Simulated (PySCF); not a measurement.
# B2PLYP/STO-3G run of MgO (magnesium oxide)

What is the vertical ionisation energy of MgO (magnesium oxide) at B2PLYP/STO-3G? The job is set up through a Python script.

The calculation is run with PySCF 2.14.0.

7 further runs of the same task are left out: 7 set aside as unsound or not needed.

### Step 1. The molecule

The species is MgO (2 atoms), meant as a singlet with charge 0. As SMILES, `[O]=[Mg]`. Geometry: a GFN2-xTB relaxation, a rough one for these elements and not checked as a minimum.

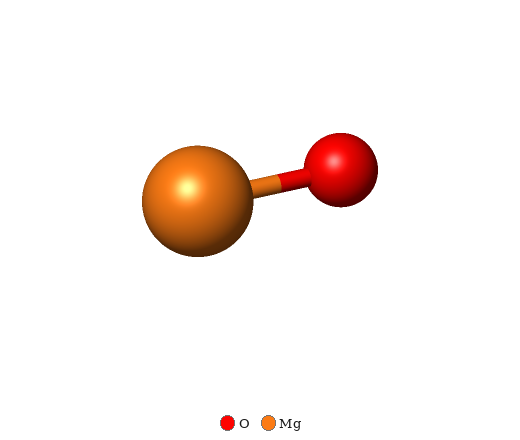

Viewed from a chosen angle; oxygen red, magnesium orange.

### Step 2. A single-point energy at B2PLYP/STO-3G

File run.py:

```python
# magnesium oxide
from pyscf import gto, dft, mp

mol = gto.M(
    atom='O 0.000000 0.000000 0.000000; Mg 0.000000 0.000000 1.641970',
    spin=0,
    verbose=4,
    basis='sto-3g',
    max_memory=1860,
)

calc0 = dft.RKS(mol)
calc0.xc = '0.53*HF + 0.47*B88, 0.73*LYP'
calc0.grids.level = 5
calc0.conv_tol = 1e-10
calc0.kernel()
if not calc0.converged:
    calc0 = calc0.newton().run(calc0.mo_coeff, calc0.mo_occ)

pt = mp.MP2(calc0, frozen=2).run()
etot = calc0.e_tot + 0.27 * pt.e_corr
print('PT2 part  %.8f' % (0.27 * pt.e_corr))
print('E = %.10f Eh' % etot)
```

Started as:

```bash
$ OMP_NUM_THREADS=1 python run.py
```

Log:

```text
PySCF version 2.14.0

[INPUT] num. atoms = 2
[INPUT] num. electrons = 20
[INPUT] charge = 0
[INPUT] spin (= nelec alpha-beta = 2S) = 0
[INPUT] symmetry False subgroup None
[INPUT] Mole.unit = angstrom
[INPUT] Symbol           X                Y                Z      unit          X                Y                Z       unit  Magmom
[INPUT]  1 O      0.000000000000   0.000000000000   0.000000000000 AA    0.000000000000   0.000000000000   0.000000000000 Bohr   0.0
[INPUT]  2 Mg     0.000000000000   0.000000000000   1.641970000000 AA    0.000000000000   0.000000000000   3.102873604752 Bohr   0.0

nuclear repulsion = 30.9390623752687
number of shells = 8
number of NR pGTOs = 42
number of NR cGTOs = 14
basis = sto-3g
ecp = {}

[... 57 lines left out ...]
converged SCF energy = -271.331481266302
[... 1 line left out ...]
******** <class 'pyscf.mp.mp2.RMP2'> ********
nocc = 8, nmo = 12
frozen orbitals 2
E(RMP2) = -271.511665760823  E_corr = -0.180184494521309
E(SCS-RMP2) = -271.51183442669  E_corr = -0.180353160388295
E_corr(same-spin) = -0.0413864227353184
E_corr(oppo-spin) = -0.138798071785991
PT2 part  -0.04864981
E = -271.3801310798 Eh
```

It took 2.1 s on 1 thread of Intel Xeon Platinum 8259CL at 2.50GHz (Skylake/Cascade Lake), shared host; peak memory 0.16 GiB.

### Step 3. The doublet cation, same level

File job.py:

```python
from pyscf import gto, dft, mp

molecule = gto.M(
    atom='O 0.000000 0.000000 0.000000; Mg 0.000000 0.000000 1.641970',
    spin=1,
    max_memory=1860,
    charge=1,
    basis='sto-3g',
    verbose=3,
)

myscf = dft.UKS(molecule, xc='0.53*HF + 0.47*B88, 0.73*LYP')
myscf.grids.level = 5
myscf.conv_tol = 1e-10
myscf.kernel()
if not myscf.converged:
    myscf = myscf.newton().run(myscf.mo_coeff, myscf.mo_occ)

pt = mp.MP2(myscf, frozen=2).run()
e_final = myscf.e_tot + 0.27 * pt.e_corr
print('PT2 part  %.8f' % (0.27 * pt.e_corr))
print('E = %.10f Eh' % e_final)
```

Started as:

```bash
$ OMP_NUM_THREADS=1 python job.py
```

Log:

```text
WARN: HOMO -0.440205767026269 >= LUMO -0.44020576702627

converged SCF energy = -271.274163157032  <S^2> = 0.78978232  2S+1 = 2.0393943
E(UMP2) = -271.34352641589  E_corr = -0.0693632588578535
E(SCS-UMP2) = -271.34389132518  E_corr = -0.0697281681476944
PT2 part  -0.01872808
E = -271.2928912369 Eh
```

It took 3 s on 1 thread of Intel Xeon Platinum 8259CL at 2.50GHz (Skylake/Cascade Lake), shared host; peak memory 0.17 GiB.

### Step 4. What came out

At B2PLYP/STO-3G, 2 core orbitals frozen:

| quantity | value |
| --- | --- |
| singlet MgO: total energy | -271.38013 Eh |
| singlet MgO: dipole moment (SCF part) | 5.02 D |
| singlet MgO: HOMO energy (SCF part's orbitals) | -1.50 eV |
| singlet MgO: LUMO energy (SCF part's orbitals) | 5.30 eV |
| singlet MgO: HOMO–LUMO gap (SCF part's orbitals) | 6.80 eV |
| doublet cation: total energy | -271.29289 Eh |
| doublet cation: HOMO energy (SCF part's orbitals) (highest over α and β) | -11.90 eV |
| doublet cation: LUMO energy (SCF part's orbitals) (lowest over α and β) | -4.41 eV |
| doublet cation: ⟨S²⟩ | 0.790 |
| vertical ionisation energy (to the doublet cation), in doubt | 2.374 eV |

What this shows: The vertical ionisation energy comes to 2.37 eV (55 kcal/mol). −ε(HOMO) before ionisation, 1.50 eV, is 0.88 eV below this ionisation energy. This value lies far from the orbital energy or is too small for a neutral ground state: the hole may sit in another orbital, or the first species is not in its lowest state. In a minimal basis such a difference can be off by several eV, whatever the method.
